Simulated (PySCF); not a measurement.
C₂H₅F₂Si (doublet)

```xyz
10

F     1.9990    1.0488    0.2147
C     1.5334   -0.2145    0.1220
F     1.6341   -0.7936    1.3371
C     0.3128   -0.4378   -0.6438
Si   -1.2576    0.3550    0.2014
H     0.1541   -1.5097   -0.7447
H     0.4378   -0.0080   -1.6360
H    -2.3809    0.0470   -0.6825
H    -1.0186    1.7914    0.2991
H    -1.4053   -0.2740    1.5101
```

Geometry: GFN2-xTB.

Computed with UKS B3LYP, pcH-1 on C F H Si, non-relativistic, mean-field spin-orbit, GIAO (PySCF).

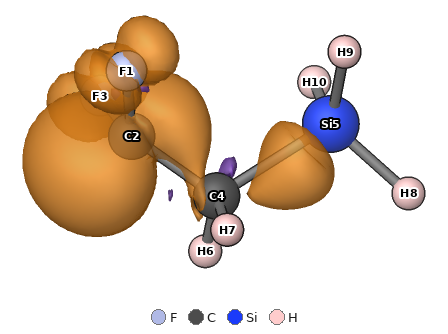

Figure 1. Isosurfaces of the spin density (α minus β) at +0.02 (orange) and −0.02 e/Å³ (purple), seen at a tilt.

Describe the spin distribution.

The unpaired spin (1 electron) lies mostly on C2 (about 0.6), F1 (about 0.1) and F3 (about 0.1), in electrons by Hirshfeld's partition.

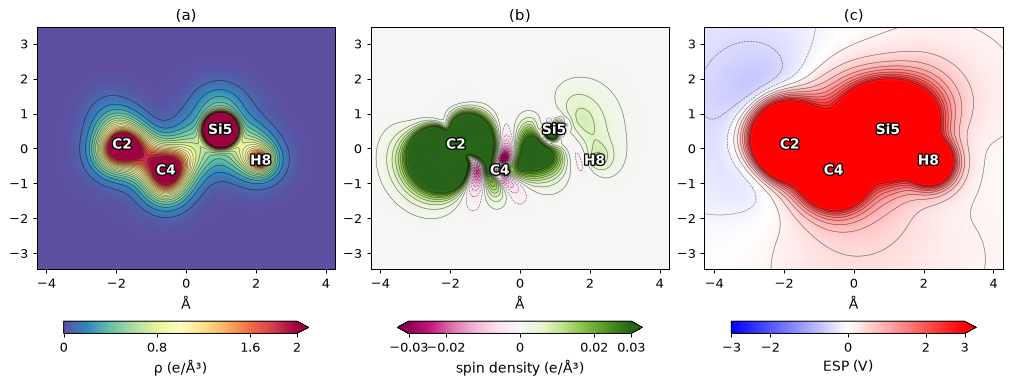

Figure 2. (a) electron density; (b) spin density (α minus β); (c) molecular electrostatic potential on the plane of atoms C4, Si5 and H8.

What do the fields say about this system?

The section cuts through C, Si and H sites.
C–C (1.46 Å): the density is about 1.9 e/Å³ at the midpoint.
C–Si (1.95 Å): ρ is about 0.83 e/Å³ halfway.
Si–H (1.46 Å): ρ is about 0.82 e/Å³ halfway.

In this plane, outside the dense part of the molecule, the potential is most negative (−0.7 V) near F3, which lies off the plane.

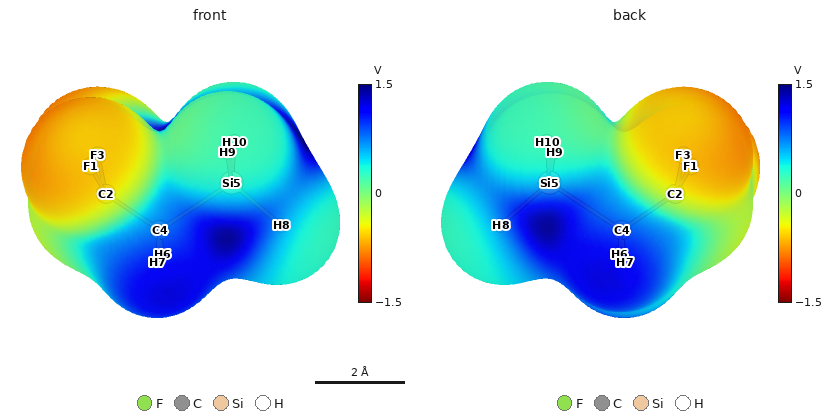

Figure 3. The molecular electrostatic potential painted on the density surface at 0.002 e/bohr³, seen from the front and from behind; red is negative and blue positive.

Describe the electrostatic potential map.

The most negative region (about −0.8 V, or −18 kcal/mol for a unit charge) lies over F1 and F3, the most positive (about +1.4 V, or +32 kcal/mol for a unit charge) over Si5.

Cost: the PySCF run behind this (10 atoms in its input) took 25 s on one thread of Arm Neoverse V1, with a peak memory of 0.71 GiB. The host was shared with other jobs, which can slow a run.
